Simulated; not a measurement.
A ladder of methods for CH5AlOSi (SMILES [CH2]1O[SiH2][AlH]1)

CH5AlOSi has 9 atoms, charge 0, and is taken as a singlet. SMILES: `[CH2]1O[SiH2][AlH]1`. The coordinates come from a PBE0-D4/def2-TZVP relaxation.

Each level gives the electronic atomisation energy (eV). The values are calculated. Electronic energies at fixed atoms, without zero-point motion or spin-orbit coupling.

| level | kind | program | value (eV) | less CCSD(T)/def2-SVP | CPU time (all runs) |
| --- | --- | --- | --- | --- | --- |
| HF/def2-SVP | Hartree–Fock | unnamed code | 21.78 | -6.58 | 2.1 s |
| BLYP/def2-SVP | GGA | unnamed code | 29.76 | +1.40 | 6.1 s |
| revPBE/def2-SVP | GGA | unnamed code | 29.49 | +1.13 | 6.1 s |
| r2SCAN/def2-SVP | meta-GGA | unnamed code | 30.40 | +2.04 | 13 s |
| BHLYP/def2-SVP | global hybrid | unnamed code | 29.18 | +0.82 | 6 s |
| HSE06/def2-SVP | range-separated hybrid | unnamed code | 30.08 | +1.72 | 6.6 s |
| wB97M-V/def2-SVP | range-separated hybrid | unnamed code | 30.73 | +2.37 | 41 s |
| B2PLYP/def2-SVP | double hybrid | unnamed code | 29.53 | +1.17 | 7.4 s |
| RPA@PBE/def2-SVP | RPA | unnamed code | 27.39 | -0.97 | 8.5 s |
| CCSD(T)/def2-SVP | coupled cluster or CI | unnamed code | 28.36 | 0.00 | 16 s |

CCSD(T)/def2-SVP is the highest level here, not the true value. The values span 21.78 to 30.73 eV. Times are those of the runs behind each value, whatever else they computed, on shared processors: orders of magnitude only.

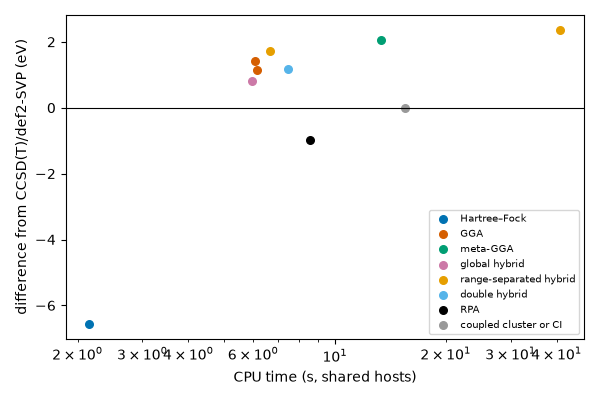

Difference from CCSD(T)/def2-SVP against processor time, one point a level.

Hardware used for the timed runs behind this: one thread of Intel Xeon 6975P-C (Granite Rapids). The hosts were shared, and the program was a development build.
